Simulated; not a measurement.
# Sc on the Al(111) surface

Sc atoms on one face of an Al(111) slab of six planes, one for every three atoms of the outermost plane. The atoms were relaxed with LDA. Deeper planes are drawn paler.

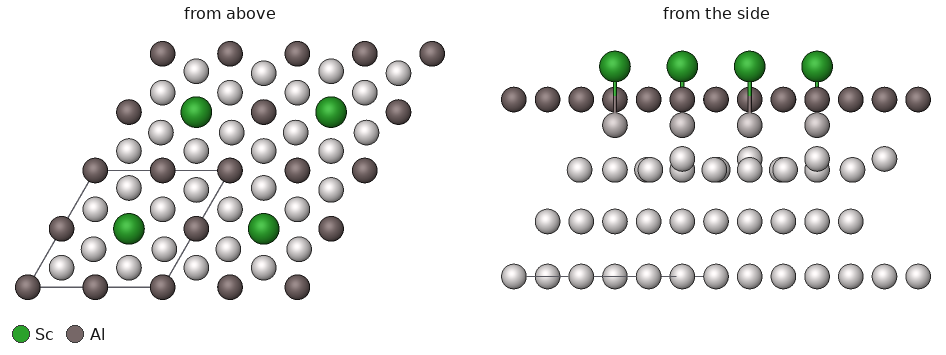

Each Sc sits on top of one atom, 1.40 Å above the outermost plane of Al, with Sc–Al distances of 2.50 Å. Whether another site would be lower in energy isn't told by this run.

Measured cost: 73 s on 4 threads of Arm Neoverse V2, shared host (relaxation of atoms and DOS, LDA, ScAl16, 17 atoms, k-mesh 6×6×1, cutoff 420 eV).
